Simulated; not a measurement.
A series of calculations on C$_{2}$H$_{6}$FPS

**1. Relaxation**

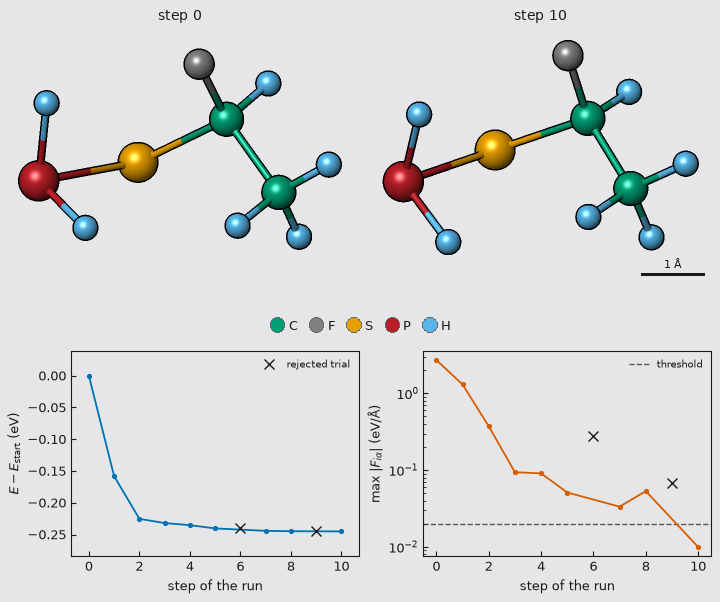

First and last geometry of a relaxation of C2H6FPS, with the history of the run. Style: ball-and-stick. Shown at a tilt.

The run was meant to prepare an end point of a later path (hydrogen shift) calculation, from a guessed geometry; whether the relaxed structure still is that end point isn't judged here.

Theory: RKS PBE0/def2-SVP. Settings: no spin polarisation; force threshold 0.02 eV/Å; at most 50 steps.

### Read the history and describe the run.

It converged. After 8 accepted moves (10 points after the start) the energy has fallen by 0.245 eV. Largest force component: 2.7 eV/Å at the start, 0.01 eV/Å at the end. The line search rejected the trial steps at points 6, 9 of the run, counted from 0. An H atom moves most after the best rigid fit: 0.33 Å. Largest moves by element: H 0.33 Å, F 0.24 Å, S 0.21 Å, C 0.15 Å, P 0.08 Å. Some distances before and after: C–C 1.578 → 1.506 Å, C–H 1.044 → 1.101 Å, H–P 1.396 → 1.431 Å, C–H 1.138 → 1.105 Å. Bond angles that change, for instance: S–C–H 107.7° → 102.5°, C–C–S 110.3° → 114.8°, S–P–H 96.5° → 100.8°. The run took 14 s on 2 threads of AMD EPYC 9R45 96-Core Processor (Zen 5), with other jobs on the host, peak memory 0.26 GiB.

```json
{"step": "0", "E − E(0), eV": "0.0000", "largest force component, eV/Å": "2.7142", "note": ""}
{"step": "1", "E − E(0), eV": "-0.1581", "largest force component, eV/Å": "1.3073", "note": ""}
{"step": "2", "E − E(0), eV": "-0.2253", "largest force component, eV/Å": "0.3727", "note": ""}
{"step": "3", "E − E(0), eV": "-0.2320", "largest force component, eV/Å": "0.0939", "note": ""}
{"step": "4", "E − E(0), eV": "-0.2353", "largest force component, eV/Å": "0.0907", "note": ""}
{"step": "5", "E − E(0), eV": "-0.2404", "largest force component, eV/Å": "0.0511", "note": ""}
{"step": "6", "E − E(0), eV": "-0.2404", "largest force component, eV/Å": "0.2775", "note": "rejected"}
{"step": "7", "E − E(0), eV": "-0.2442", "largest force component, eV/Å": "0.0334", "note": ""}
{"step": "8", "E − E(0), eV": "-0.2448", "largest force component, eV/Å": "0.0532", "note": ""}
{"step": "9", "E − E(0), eV": "-0.2448", "largest force component, eV/Å": "0.0670", "note": "rejected"}
{"step": "10", "E − E(0), eV": "-0.2451", "largest force component, eV/Å": "0.0100", "note": ""}
```

**2. Relaxation**

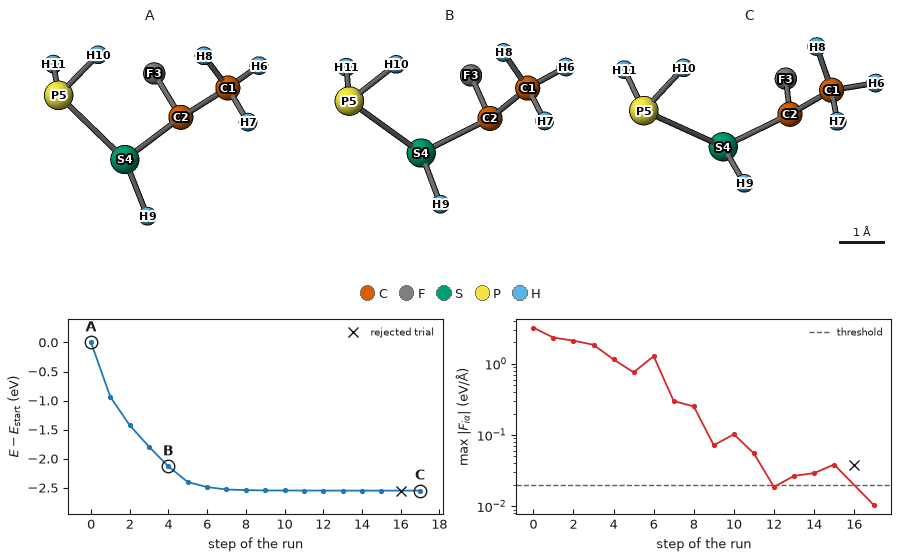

Frames of a relaxation of C2H6FPS, marked on the history of the run. A ball-and-stick model, seen face on.

The run was meant to prepare an end point of a later path (hydrogen shift) calculation, from a guessed geometry; whether the relaxed structure still is that end point isn't judged here.

Method: RKS PBE0/def2-SVP. Set-up: no spin polarisation; force threshold 0.02 eV/Å; at most 50 steps.

Describe the path.

Answer. H9 moves most after the best rigid fit: 0.86 Å. Largest moves by element: H 0.86 Å, F 0.84 Å, S 0.76 Å, P 0.54 Å, C 0.25 Å. Among the contacts that change: S4–P5 2.150 → 2.498 Å, C2–S4 1.839 → 1.705 Å, C1–C2 1.578 → 1.486 Å, C1–H6 1.044 → 1.101 Å. Bond angles that change, for instance: P5–S4–H9 154.9° → 90.2°, C2–S4–P5 105.8° → 128.6°, C1–C2–S4 110.3° → 123.6°. After 16 accepted moves (17 points after the start) the energy has fallen by 2.549 eV. Largest force component: 3.2 eV/Å at the start, 0.01 eV/Å at the end. The line search rejected the trial step at point 16 of the run, counted from 0. The forces were under the threshold at step 12 (counted from 0), but the run went on from there. The run took 21 s on 2 threads of AMD EPYC 9R45 96-Core Processor (Zen 5), with other jobs on the host, peak memory 0.27 GiB. From step 0 to 4: S4 moves most (0.55 Å), energy −2.132 eV. From step 4 to 17: H11 moves most (0.57 Å), energy −0.416 eV.

```
step  E − E(0), eV  largest force component, eV/Å      note
   0        0.0000                         3.2128          
   1       -0.9386                         2.3277          
   2       -1.4251                         2.1071          
   3       -1.7948                         1.8461          
   4       -2.1324                         1.1490          
   5       -2.4012                         0.7579          
   6       -2.4878                         1.2801          
   7       -2.5291                         0.2993          
   8       -2.5398                         0.2520          
   9       -2.5458                         0.0718          
  10       -2.5464                         0.1024          
  11       -2.5476                         0.0551          
  12       -2.5479                         0.0187          
  13       -2.5482                         0.0267          
  14       -2.5484                         0.0292          
  15       -2.5485                         0.0385          
  16       -2.5485                         0.0379  rejected
  17       -2.5486                         0.0103
```

**3. Path**

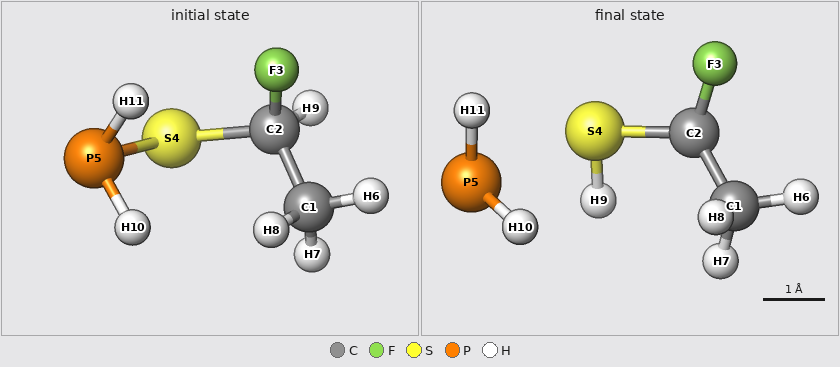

The two relaxed end points of a path for C2H6FPS. The picture is a ball-and-stick view, seen at a tilt.

The calculation used an electronic-structure code, RKS PBE0/def2-SVP.

Run with 7 movable images; climbing image; force threshold 0.03 eV/Å; iteration limit 60.

Start:
```xyz
11

C     0.8278   -0.9084    0.4620
C    -0.2251    0.0410    0.9701
F    -1.4661   -0.4858    0.7358
S    -0.1133    1.7444    0.3011
P    -0.6486    1.5776   -1.7443
H     0.6860   -1.8965    0.9258
H     1.8318   -0.5384    0.7106
H     0.7544   -1.0288   -0.6287
H    -0.1215    0.2047    2.0575
H     0.2717    0.5720   -2.1801
H    -1.7320    0.6611   -1.5892
```

End:
```xyz
11

C     0.8446   -1.2310    0.6760
C    -0.3820   -0.4906    1.0701
F    -1.4845   -1.2694    1.0426
S    -0.7217    1.1039    0.5711
P    -0.5637    2.0890   -1.7193
H     0.9581   -2.1083    1.3320
H     1.7426   -0.6056    0.7815
H     0.7994   -1.6034   -0.3667
H     0.4852    1.6162    0.8805
H     0.1959    0.9717   -2.1942
H    -1.8085    1.4705   -2.0528
```

**Predict the minimum-energy path and its barrier.**

The energy climbs by 85.4 kcal/mol to image 5 and then falls by 19.2 kcal/mol, so the end point sits at +66.1 kcal/mol. A hydrogen atom shifts from one atom to another. Breaking: C2–H9 (1.10 → 1.74 at the top → 2.29 Å). Forming: S4–H9 (2.34 → 1.42 at the top → 1.35 Å). The band converged in 15 iterations, with a climbing image at the top.

Energies of the converged images:

| image | path (Å) | E (kcal/mol) |
| --- | --- | --- |
| 0 | 0.00 | 0.0 |
| 1 | 0.47 | 0.8 |
| 2 | 0.95 | 3.8 |
| 3 | 1.42 | 15.2 |
| 4 | 1.89 | 57.5 |
| 5 | 2.36 | 85.4 |
| 6 | 2.79 | 75.5 |
| 7 | 3.21 | 67.5 |
| 8 | 3.63 | 66.1 |

The geometry at the top of the path:

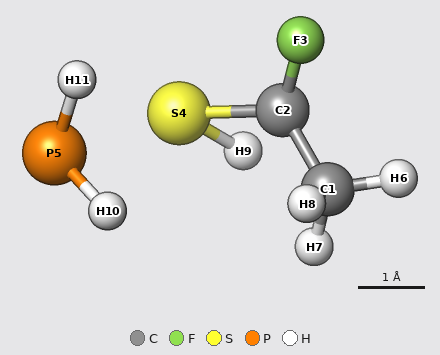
